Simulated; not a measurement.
# TiGe6Mo2: properties of a relaxed candidate, part 4 of 4

This session takes a relaxed cell of TiGe6Mo2 and sets out to compute bands, density of states and charges, tighten the relaxation, test it by its phonons and repeat the electronic structure at other levels of theory.

DFT PBE, scalar-relativistic, plane waves, PAW.

## 5. Level of theory: r2SCAN

input.yaml reads:

```yaml
crystal:
  lattice:
    - [0.0, 4.1785331, 7.0951981]
    - [2.373548, 0.0, 7.0951981]
    - [2.373548, 4.1785331, 0.0]
  atoms:
    - { symbol: Ti, position: [0.0, 0.0, 0.0] }
    - { symbol: Ge, position: [0.662223, 0.337777, 0.662223] }
    - { symbol: Ge, position: [0.994783, 0.670405, 0.329595] }
    - { symbol: Ge, position: [0.329595, 0.005217, 0.994783] }
    - { symbol: Ge, position: [0.337777, 0.662223, 0.337777] }
    - { symbol: Ge, position: [0.670405, 0.994783, 0.005217] }
    - { symbol: Ge, position: [0.005217, 0.329595, 0.670405] }
    - { symbol: Mo, position: [0.332726, 0.332726, 0.667274] }
    - { symbol: Mo, position: [0.667274, 0.667274, 0.332726] }
basis:
  ecutwfc: 500
kpoints:
  mp_grid: { grid: [10, 10, 10] }
  band_path:
    path:
      - [[0.0, 0.0, 0.0], [0.5, 0.0, 0.5], [1.0, 0.5, 0.5], [0.5, 0.5, 0.0], [0.0, 0.0, 0.0], [0.0, 0.35864297, 0.35864297]]
      - [[1.0, 0.64135703, 0.64135703], [1.0, 0.5, 0.5]]
      - [[0.5, 0.0, 0.5], [0.5, 0.19731178, 0.69731178]]
      - [[0.5, 0.80268822, 0.30268822], [0.5, 0.5, 0.0]]
    npoints: 14
hamiltonian:
  xc: r2scan
scf:
  occupations: { method: gaussian, width: 0.1 }
  n_extra_bands: 22
output:
  forces: true
  stress: true
  eigenvalues: true
  populations: true
  dos: { projected: true, de: 0.02, nscf_kmesh: { grid: [12, 12, 12] } }
  bader: true
  write_density: true
  write_potential: true
  elf: true
  volumetric_format: npy
```

Command:

```bash
> dft run input.yaml --threads 4 --pin off --max-ram 8192MiB --backend cpu --events-out ev --progress --plain --runs-dir out
```

Log:

```text
Warning: RAYON_NUM_THREADS=4 ignored (pool sized by the plan → 4); use --threads N
scf.n_extra_bands = 22 over 62 filled bands (N_el = 124.0): the run solves 84 bands
Engine: dft, aarch64-unknown-linux-gnu
Pseudopotentials: kind: paw
Pseudopotential: Ti, paw, valence charge 12, recommended cutoff 500 eV (meta_gga), Ti.paw
Pseudopotential: Ge, paw, valence charge 14, recommended cutoff 500 eV (meta_gga), Ge.paw
Pseudopotential: Mo, paw, valence charge 14, recommended cutoff 500 eV (meta_gga), Mo.paw
Functional definition: r2SCAN
  parameter k0 = 0.174
  parameter k1 = 0.065
  parameter a1 = 4.9479
  exchange = r2scan_x(k0 = k0, k1 = k1, a1 = a1)
  correlation = r2scan_c
Crystal: 9 atoms, lattice volume = 140.740 Å³
Basis set: ecut = 500 eV, 3579 PW (Γ), exchange–correlation on 256×240×144 points (64 copies of the dense FFT grid, shifted against one another)
Bands: 84, of which v1, the nominal top of the filled ones, is band 62 counted from 1 (61 counted from 0)
Symmetry: 8 space group operations
Space group: Fmmm (ITA 69), of the structure as read, at distance tolerance 5.2e-5 Å
k-points: 171 of 1000
Non-local potential: Ti, projectors of the file, l = 0: 3, l = 1: 2, l = 2: 3, l = 3: 1
Non-local potential: Ge, projectors of the file, l = 0: 2, l = 1: 2, l = 2: 3, l = 3: 1
Non-local potential: Mo, projectors of the file, l = 0: 3, l = 1: 2, l = 2: 2, l = 3: 1
PAW form: soft (Blöchl's): semilocal exchange-correlation on the pseudo side does not see the compensation charge
PAW frozen core: Ti, regenerated for the run's functional (the file was generated under x = pbe(κ = 0.804, μ = 0.2195149727645171), c = pbe(β = 0.06672455060314922))
PAW frozen core: Ge, regenerated for the run's functional (the file was generated under x = pbe(κ = 0.804, μ = 0.2195149727645171), c = pbe(β = 0.06672455060314922))
PAW frozen core: Mo, regenerated for the run's functional (the file was generated under x = pbe(κ = 0.804, μ = 0.2195149727645171), c = pbe(β = 0.06672455060314922))
PAW one-centre angular grid: Ti, 590 points (default); XC on 160 Gauss nodes
PAW one-centre angular grid: Ge, 590 points (default); XC on 160 Gauss nodes
PAW one-centre angular grid: Mo, 590 points (default); XC on 160 Gauss nodes
Initial density: superposition of atomic densities (neutral atoms: chi_scale 0, normalization atom), corrected by the library's trained network
Initial wavefunctions: pseudopotential atomic-orbital guess
Functional: x = r2scan, c = r2scan; τ floored in thin density (d = 2e-4 eV/Å³)
SCF iter   1: F=—  HF=-38258.315511 eV  |F-HF|=—  |Δ(HF+E_count)|=         —  Δρ=1.58e-2  dr2=4.78e-1  dr2_τ=5.55e-2  ethr=1.77e-3  ⟨swp⟩=5.0  Hψ=49012  notcnv=0  defer=753
preconditioner: auto → Kerker (q_TF=auto, 2.671 Å⁻¹)  [metal: Δε(μ)=0.006 eV  Ē_g=21.653 eV  σ=0.100 eV  W_gap=0.03  n_scr=42 (ndim 8)  ℏωp=31.3 eV  f_vac=0.000  D(μ)=3.24/eV (n_scr^D=26)]
SCF iter   2: F=—  HF=-38258.363708 eV  |F-HF|=—  |Δ(HF+E_count)|=   4.82e-2  Δρ=5.54e-3  dr2=3.73e-2  dr2_τ=9.66e-3  ethr=3.86e-4  ⟨swp⟩=2.0  Hψ=26953  notcnv=0  defer=2459
SCF iter   3: F=—  HF=-38258.366622 eV  |F-HF|=—  |Δ(HF+E_count)|=   2.91e-3  Δρ=3.24e-3  dr2=1.69e-2  dr2_τ=1.45e-3  ethr=3.01e-5  ⟨swp⟩=2.0  Hψ=22264  notcnv=0  defer=2459
SCF iter   4: F=—  HF=-38258.367313 eV  |F-HF|=—  |Δ(HF+E_count)|=   6.91e-4  Δρ=1.87e-3  dr2=3.41e-3  dr2_τ=3.16e-4  ethr=1.37e-5  ⟨swp⟩=2.0  Hψ=12495  notcnv=0  defer=2459
SCF iter   5: F=—  HF=-38258.368091 eV  |F-HF|=—  |Δ(HF+E_count)|=   7.78e-4  Δρ=6.78e-4  dr2=6.44e-4  dr2_τ=1.20e-5  ethr=2.75e-6  ⟨swp⟩=3.0  Hψ=22414  notcnv=0  defer=2459
SCF iter   6: F=—  HF=-38258.368178 eV  |F-HF|=—  |Δ(HF+E_count)|=   8.65e-5  Δρ=1.86e-4  dr2=7.90e-5  dr2_τ=1.33e-6  ethr=5.20e-7  ⟨swp⟩=2.0  Hψ=20990  notcnv=0  defer=2459
SCF iter   7: F=—  HF=-38258.368271 eV  |F-HF|=—  |Δ(HF+E_count)|=   9.36e-5  Δρ=6.56e-5  dr2=1.29e-5  dr2_τ=3.26e-7  ethr=6.37e-8  ⟨swp⟩=2.0  Hψ=17601  notcnv=0  defer=2459
SCF iter   8: F=—  HF=-38258.368271 eV  |F-HF|=—  |Δ(HF+E_count)|=   1.55e-7  Δρ=1.71e-5  dr2=7.38e-7  dr2_τ=2.06e-8  ethr=1.04e-8  ⟨swp⟩=2.0  Hψ=14173  notcnv=0  defer=2459
SCF iter   9: F=-38258.368271 eV  HF=-38258.368271 eV  |F-HF|=1.07e-8  |Δ(HF+E_count)|=   1.17e-8  Δρ=3.29e-6  dr2=2.17e-8  dr2_τ=8.21e-10  ethr=8.06e-11  ⟨swp⟩=11.3  Hψ=95669  notcnv=0
SCF 1 converged in 9 iterations: F = -38258.368271 eV  dr2 = 2.17e-8
NSCF: frozen V_eff on 116 k-points
NSCF: frozen V_eff on 280 k-points
SCF converged after 9 iterations
Free energy (F): -38258.368271 eV
Harris-Foulkes:  -38258.368271 eV  (|F-HF|=1.07e-8)
Internal energy: -38258.351312 eV  (E = F + TS)
E sigma→0 (E₀):  -38258.359792 eV
Entropy (-TS):   -0.016959 eV (-1.884 meV/atom)
Fermi energy:    15.390539 eV
--- Per-component energies (eV) ---
  E_band       = -793.039581
  E_kinetic    = 1824.873244
  E_local      = -14244.323392  (includes V_loc(G=0)·N_el)
  E_nonlocal   = 2811.985153
  E_hartree    = 6113.927308
  E_xc         = -869.210765
  E_vxc        = -1060.875189  (∫ρ·V_xc dr)
  E_paw        = -19694.697573  (= ΣΔE_a)
  E_vpaw       = -2419.437911  (= ΣTr[D̂ρ^β])
  E_aug_tail   = 0.000193  (compensation charges beyond the density's cutoff)
  E_vtau       = 66.886593  (kinetic-family band-sum trace: ∫τ·v_τ [+ j·A + Jᵃ·Aᵃ] dr)
  E_ewald      = -14193.695022
  E_core_change = -7.210459  (= ΣΔE_core)
  E_smearing   = -0.016959  (= −TS)
  E_closure    = 0.000000  (closes the sum)
  Σ components = -38258.368271   (vs F -38258.368271, Δ=0.00e0)
--- Forces (eV/Å), atoms counted from 1 ---
  atom   1  Ti     0.00000000     0.00000000     0.00000000
  atom   2  Ge     0.00000000    -0.03573522     0.00000000
  atom   3  Ge     0.00000000    -0.04484497    -0.04276987
  atom   4  Ge     0.00000000    -0.04484497     0.04276987
  atom   5  Ge     0.00000000     0.03573522    -0.00000000
  atom   6  Ge     0.00000000     0.04484497    -0.04276987
  atom   7  Ge     0.00000000     0.04484497     0.04276987
  atom   8  Mo     0.00000000     0.00000000    -0.00625590
  atom   9  Mo     0.00000000    -0.00000000     0.00625590
  max |Σ_I F_I| component: 2.78e-17 eV/Å
--- Stress (GPa, compression-positive) ---
       -2.824159      -0.000000      -0.000000
       -0.000000      -4.261701       0.000000
       -0.000000       0.000000      -2.923106
  P = ⅓ Tr σ = -3.3363 GPa (-33.363 kbar)
--- Band table (eV; the first three rows and the last of 171) ---
  k-point 0: bands = ["-47.4426", "-47.4315", "-43.7443", "-20.8591", "-20.8499", "-20.8347", "-20.8181", "-20.7860", "-20.7761", "-19.0360", "-18.9826", "-18.9298", "-9.8000", "-9.7905", "-9.7548", "-9.7520", "-9.7437", "-9.7428", "-9.7420", "-9.7358", "-9.7347", "-9.7127", "-9.7010", "-9.6997", "-9.6903", "-9.6900", "-9.6885", "-9.6883", "-9.6725", "-9.6684", "-9.6642", "-9.6587", "-9.6496", "-9.6465", "-9.6365", "-9.6285", "-9.6200", "-9.5956", "-9.5906", "-9.5902", "-9.5711", "-9.5672", "1.7302", "4.5538", "4.6464", "9.2505", "9.2693", "9.7508", "9.9119", "10.1285", "10.4446", "10.6332", "10.6926", "13.0248", "13.2201", "13.2398", "13.2684", "13.5912", "13.6478", "13.6832", "14.1179", "14.4433", "16.3264", "18.2527", "18.3454", "18.3540", "18.4835", "18.5245", "18.6058", "18.6131", "18.8627", "18.9848", "19.0349", "19.1486", "19.1544", "19.2963", "19.3106", "20.2199", "20.2233", "20.2291", "20.2329", "21.2559", "23.0179", "23.4003"]
  k-point 1: bands = ["-47.4423", "-47.4318", "-43.7443", "-20.8604", "-20.8515", "-20.8344", "-20.8186", "-20.7847", "-20.7752", "-19.0361", "-18.9825", "-18.9301", "-9.7987", "-9.7890", "-9.7557", "-9.7545", "-9.7485", "-9.7465", "-9.7450", "-9.7385", "-9.7304", "-9.7126", "-9.7053", "-9.7000", "-9.6900", "-9.6874", "-9.6860", "-9.6832", "-9.6725", "-9.6705", "-9.6637", "-9.6581", "-9.6513", "-9.6486", "-9.6360", "-9.6275", "-9.6189", "-9.5931", "-9.5907", "-9.5874", "-9.5718", "-9.5673", "1.8347", "4.4490", "4.9125", "8.4198", "8.6215", "9.4394", "9.9634", "10.4376", "10.9669", "10.9837", "11.3418", "12.9525", "13.1618", "13.2676", "13.2802", "13.4743", "13.7668", "13.8264", "14.0259", "14.2670", "16.0733", "17.6629", "17.7495", "17.8366", "18.0458", "18.2625", "18.5261", "18.7019", "18.8691", "19.1683", "19.3197", "19.3426", "19.4390", "19.5791", "19.6711", "20.2430", "20.6712", "20.7649", "20.8577", "21.9442", "22.9986", "23.3133"]
  k-point 2: bands = ["-47.4415", "-47.4325", "-43.7442", "-20.8636", "-20.8557", "-20.8335", "-20.8201", "-20.7817", "-20.7732", "-19.0363", "-18.9824", "-18.9308", "-9.7951", "-9.7850", "-9.7638", "-9.7623", "-9.7554", "-9.7513", "-9.7487", "-9.7451", "-9.7283", "-9.7134", "-9.7073", "-9.6993", "-9.6927", "-9.6862", "-9.6808", "-9.6764", "-9.6732", "-9.6691", "-9.6624", "-9.6569", "-9.6553", "-9.6498", "-9.6351", "-9.6250", "-9.6165", "-9.5922", "-9.5877", "-9.5798", "-9.5735", "-9.5669", "2.1440", "4.4747", "5.3409", "7.3436", "7.7245", "8.8975", "10.0154", "10.5155", "11.3715", "11.9176", "11.9925", "12.8057", "13.1435", "13.2659", "13.4665", "13.6511", "13.7410", "13.9184", "13.9547", "14.1988", "15.5279", "16.8600", "17.0375", "17.4069", "17.6917", "17.9210", "18.1919", "18.4928", "18.9955", "19.1024", "19.5791", "19.6148", "19.7994", "19.9085", "20.4649", "20.6819", "21.4717", "22.0230", "22.3214", "22.8414", "23.2812", "23.3801"]
  k-point 170: bands = ["-47.4426", "-47.4315", "-43.7443", "-20.8598", "-20.8484", "-20.8341", "-20.8187", "-20.7852", "-20.7774", "-19.0360", "-18.9828", "-18.9299", "-9.7904", "-9.7775", "-9.7576", "-9.7524", "-9.7465", "-9.7450", "-9.7375", "-9.7356", "-9.7355", "-9.7138", "-9.7123", "-9.7030", "-9.6989", "-9.6906", "-9.6899", "-9.6855", "-9.6716", "-9.6668", "-9.6577", "-9.6566", "-9.6503", "-9.6481", "-9.6345", "-9.6320", "-9.6141", "-9.5956", "-9.5904", "-9.5885", "-9.5778", "-9.5707", "2.4343", "2.6302", "6.0440", "9.0923", "9.6791", "9.8062", "9.9699", "10.0830", "10.2437", "10.6011", "11.8548", "11.9659", "12.5939", "13.0744", "13.2005", "13.9673", "14.0182", "14.1909", "14.2786", "14.3635", "14.7018", "16.7783", "17.3408", "17.7382", "17.8189", "18.5568", "18.5702", "18.7213", "18.7936", "19.2239", "19.2816", "19.3154", "19.3274", "19.4747", "19.5074", "19.9339", "21.6112", "22.7012", "22.9549", "23.0599", "23.6531", "24.5709"]
--- Löwdin populations: 9 sites ---
  site symbol       q [e]
     0     Ti     11.4199
     1     Ge     14.1199
     2     Ge     14.0487
     3     Ge     14.0487
     4     Ge     14.1199
     5     Ge     14.0487
     6     Ge     14.0487
     7     Mo     13.8782
     8     Mo     13.8782
  spilling = 0.003139 (of n_electrons = 124.000000)
--- Bader charges: 9 sites ---
  site symbol  charge [e]  shift [e]
     0     Ti      1.2958     0.0060
     1     Ge     -0.4311     0.0017
     2     Ge     -0.3015     0.0006
     3     Ge     -0.3016     0.0006
     4     Ge     -0.4310     0.0017
     5     Ge     -0.3016     0.0006
     6     Ge     -0.3015     0.0006
     7     Mo      0.3863     0.0001
     8     Mo      0.3863     0.0001
  estimated error of the sums over rays = 8.7e-4 e
```

It took 3.5 min on 4 threads of Arm Neoverse V1, shared host; peak memory 3.2 GiB.

Site by site:

| atom | Löwdin electrons | Bader charge (e) | Bader volume (Å³) |
| --- | --- | --- | --- |
| Ti1 | 11.42 | +1.30 | 10.3 |
| Ge2 | 14.12 | -0.43 | 17.1 |
| Ge3 | 14.05 | -0.30 | 16.2 |
| Ge4 | 14.05 | -0.30 | 16.2 |
| Ge5 | 14.12 | -0.43 | 17.1 |
| Ge6 | 14.05 | -0.30 | 16.2 |
| Ge7 | 14.05 | -0.30 | 16.2 |
| Mo8 | 13.88 | +0.39 | 15.7 |
| Mo9 | 13.88 | +0.39 | 15.7 |

The Löwdin counts miss 0.39 of the 124 electrons, which the atomic orbitals do not span, so they are no charges.

bands.tsv at the labelled points (eV, zero at the Fermi level; the bands nearest the Fermi level):

```tsv
point	band 59	band 60	band 61	band 62	band 63	band 64	band 65	band 66
Γ	-1.74	-1.71	-1.27	-0.95	0.94	2.86	2.96	2.96
Y	-1.27	-0.80	-0.22	-0.19	0.05	0.39	1.04	1.20
T	-0.97	-0.55	0.01	0.14	0.23	0.32	0.71	1.15
Z	-1.37	-1.20	-1.11	-1.03	-0.69	1.39	1.95	2.35
Γ	-1.74	-1.71	-1.27	-0.95	0.94	2.86	2.96	2.96
Σ0	-1.29	-1.17	-1.02	0.55	0.55	1.18	1.24	2.81
U0	-1.29	-1.17	-1.02	0.55	0.55	1.18	1.24	2.81
T	-0.97	-0.55	0.01	0.14	0.23	0.32	0.71	1.15
Y	-1.27	-0.80	-0.22	-0.19	0.05	0.39	1.04	1.20
C0	-1.18	-1.00	-0.40	-0.04	0.04	0.61	1.47	2.03
A0	-1.18	-1.00	-0.40	-0.04	0.04	0.61	1.47	2.03
Z	-1.37	-1.20	-1.11	-1.03	-0.69	1.39	1.95	2.35
```

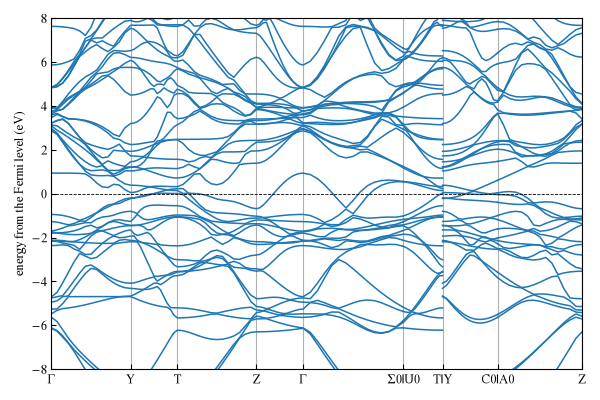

Bands along the path. Deeper bands lie below the window drawn.

States per cell in windows of 1 eV, from dos.tsv and pdos.tsv (zero at the Fermi level):

```
from  to  total  Ti 3d  Ge 4s  Ge 4p  Mo 4d
  -8  -7   1.59   0.06   0.83   0.43   0.23
  -7  -6   0.99   0.04   0.47   0.30   0.14
  -6  -5   2.74   0.07   0.16   1.90   0.43
  -5  -4   3.04   0.12   0.28   1.94   0.58
  -4  -3   3.43   0.15   0.44   1.68   0.94
  -3  -2   5.98   0.29   0.41   2.53   2.51
  -2  -1   9.55   1.14   0.32   3.50   4.30
  -1   0   3.27   1.02   0.14   0.93   1.12
   0   1   3.12   1.01   0.20   0.55   1.30
   1   2   5.06   0.98   0.76   1.01   2.19
   2   3   6.48   2.29   0.67   1.47   1.88
   3   4   5.35   1.06   0.71   1.97   1.17
   4   5   5.82   0.74   0.46   2.83   0.88
   5   6   4.42   0.37   0.23   2.39   0.51
```

Below -8 eV lie 93 or so more states.

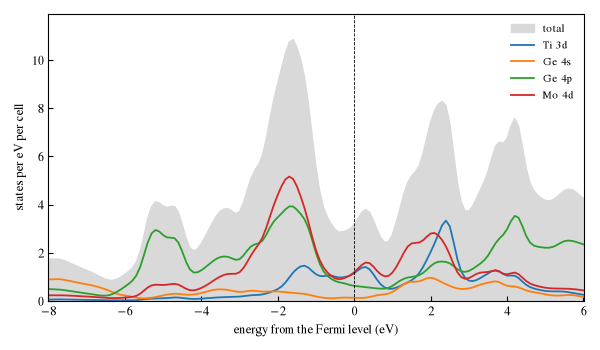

Total and projected density of states, smoothed over about 0.40 eV.

Axes a, b and c in the maps are those of this run's conventional cell (a, b, c = 4.747, 8.357, 14.190 Å).

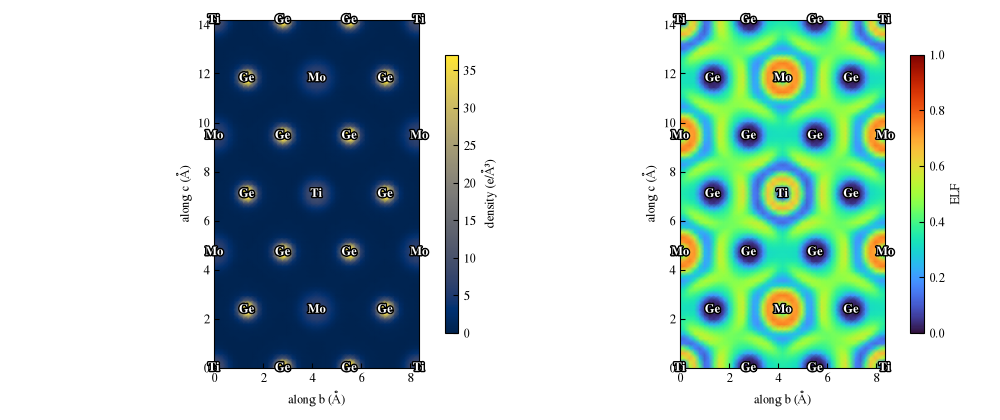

Density (left) and ELF (right) in a lattice plane of the grid's cell (edges 8.36 and 14.19 Å, at 0.000 of the third edge), which holds Ti and Ge and Mo. Only atoms in the plane are labelled; the density scale stops at 37.09 e/Å³. Both are smooth fields of the valence electrons: close to the nuclei they are not physical.

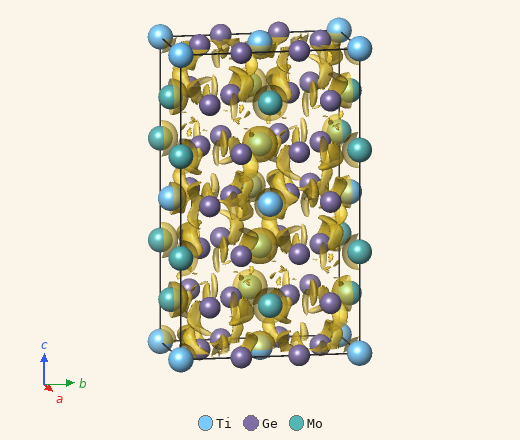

Surface of ELF = 0.51, drawn in one cell.

The highest ELF values outside the cores: 0.59 on the Ge–Ti line, 1.2 Å from Ge; 0.57 beside Ge, off the lines to its neighbours, 1.3 Å from Ge; 0.56 on the Ge–Mo line, 1.2 Å from Ge.

## 6. The levels side by side

| level | gap (eV) | pressure (GPa) | CPU time | against the first |
| --- | --- | --- | --- | --- |
| PBE | 0.00 | 0.0 | 8.2 min | × 1 |
| r2SCAN | 0.00 | -3.3 | 14 min | × 1.7 |

All at the geometry relaxed with the first.

## 7. Summary of results

What follows sums up all 4 parts.

| quantity | value |
| --- | --- |
| gap | none (metal) |
| states at the Fermi level | 3.25 per eV per cell |
| Bader charges | Ti +1.18, Ge -0.39 to -0.26, Mo +0.31 e |
| gap (r2SCAN) | none (metal) |
| states at the Fermi level (r2SCAN) | 3.02 per eV per cell |
| Bader charges (r2SCAN) | Ti +1.30, Ge -0.43 to -0.30, Mo +0.39 e |

**Reading.** Bands cross the Fermi level: a metal at this level of theory. Of the projected weight within 0.25 eV of the Fermi level, the largest part is Mo 4d (39 %) and Ti 3d (37 %). Bader charges reach 1.2 e, so charge transfer in this metal is strong. All levels find a metal. At this fixed cell r2SCAN gives -3.3 GPa, so it would relax to a smaller volume.
